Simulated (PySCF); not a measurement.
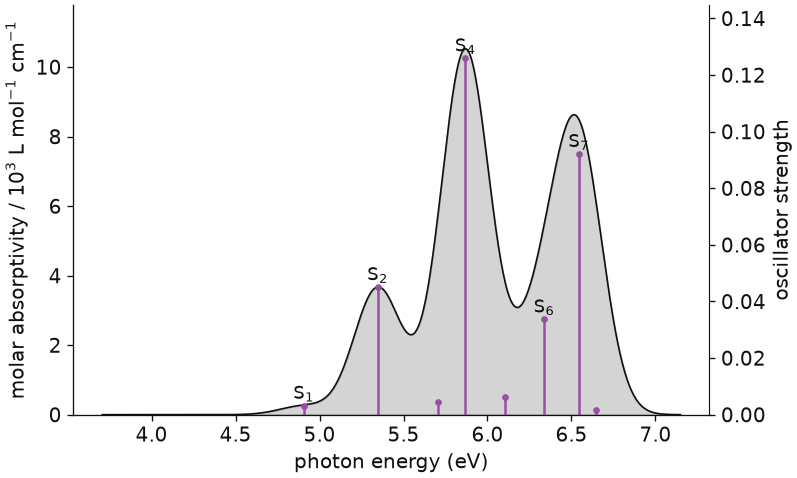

Vertical TDDFT excitations, ωB97X-D/def2-SVPD with PySCF 2.14.0, at a GFN2-xTB geometry (no frequency check), gas phase. Only the first 8 singlet excitations are included; each is broadened by a Gaussian of 1/e half-width 0.20 eV. Sticks give oscillator strengths (right axis).

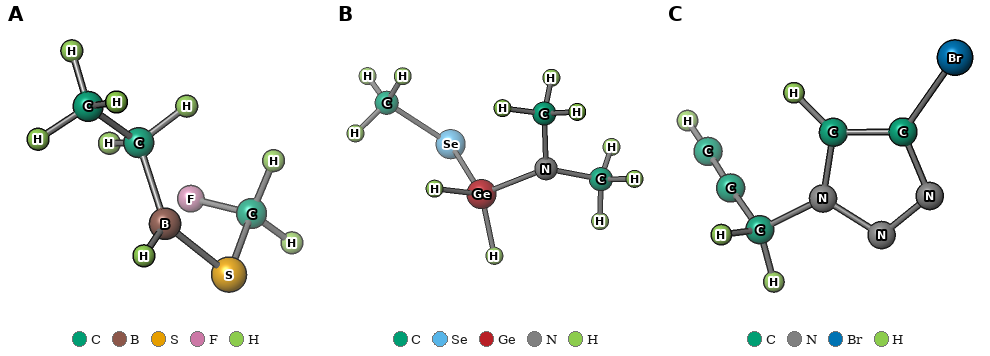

Whose absorption spectrum is this? The candidates are drawn in the second picture.

Structure B, C₃H₁₁GeNSe, SMILES C[Se][GeH2][N](C)C, singlet. Its lowest singlet lies at 4.91 eV (f = 0.003) and the brightest of those computed is S4 at 5.87 eV (211 nm), f = 0.126, mixed, the largest part being HOMO → LUMO (23 %).

Caveats: the tight-binding geometry is rougher than a DFT one and adds to the error; spin-orbit coupling is left out, and with Se it can shift these levels and split any degenerate set; one conformer of a flexible molecule; core orbitals are frozen in the response.

Cost: 3 timed runs behind this (TDDFT wB97X-D/def2-SVPD; inputs of 13 to 17 atoms) took 58 s to 2.1 min of wall time each, on one thread of Arm Neoverse N1 or Arm Neoverse V2. The hosts were shared with other jobs, which can slow a run.
